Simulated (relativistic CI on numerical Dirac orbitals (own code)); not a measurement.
# Pa⁴⁺: relativistic CI calculation

Pa⁴⁺. Computed at this level: Dirac-Coulomb-Breit CI, KLI orbitals optimised for each configuration, model QED (radiative potential, 1s self-energy scaled to tabulated hydrogen-like ionisation energies), valence Slater integrals scaled by 0.7, multiplet model of photoemission in the sudden approximation (relativistic CI on numerical Dirac orbitals, in-house).

The input:
```
atom Pa  Z=91  charge=4  electrons=87
nucleus A=231  rms_radius_fm=5.6995
hamiltonian dirac-coulomb  breit=on  qed=on  c_scale=1
orbitals kli  potential=per-configuration
slater_scale 0.7
correlation none
mixing on
configurations
  [Rn] 5f
  [Xe] 4f14 5d10 5f 6s 6p6
end
photoemission 6s T=300 lorentz=2 gauss=0.6
crystal_field free
```

Hardware: 1 CPU thread, shared host.

The program writes its results to a structured record and prints no log; tables and figures of this report are taken from that record.

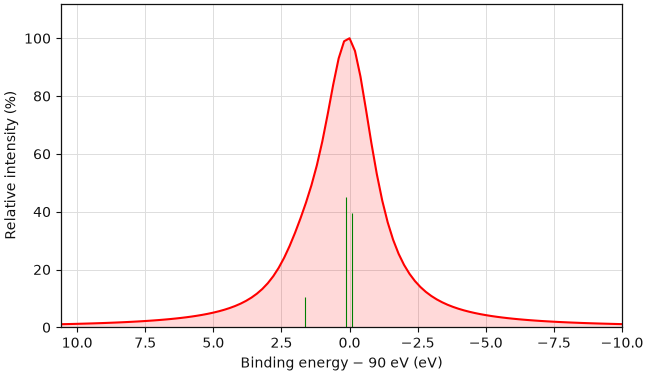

Fig. 1: 6s photoemission of Pa V (Pa⁴⁺), [Rn] 5f, in no crystal field (free ion). Sticks are the strongest transitions, on a scale of their own. Multiplet model: relativistic Dirac–Coulomb–Breit theory, one configuration a step, Slater integrals scaled by 0.7, 300 K, Voigt broadening (Lorentzian 2 eV, Gaussian 0.6 eV full widths), computed with a radial Dirac CI code. The main maxima lie at 90.1 eV (100), heights in % of the largest; the centroid is at 90.2 eV. The ground state has S = 0.50.

Summary:

- outcome: converged

Notes:

Limits: free-ion energies without screening by ligands, so binding energies differ from solids by tens of eV; the exchange splitting of an s hole is too large without intra-shell correlation.
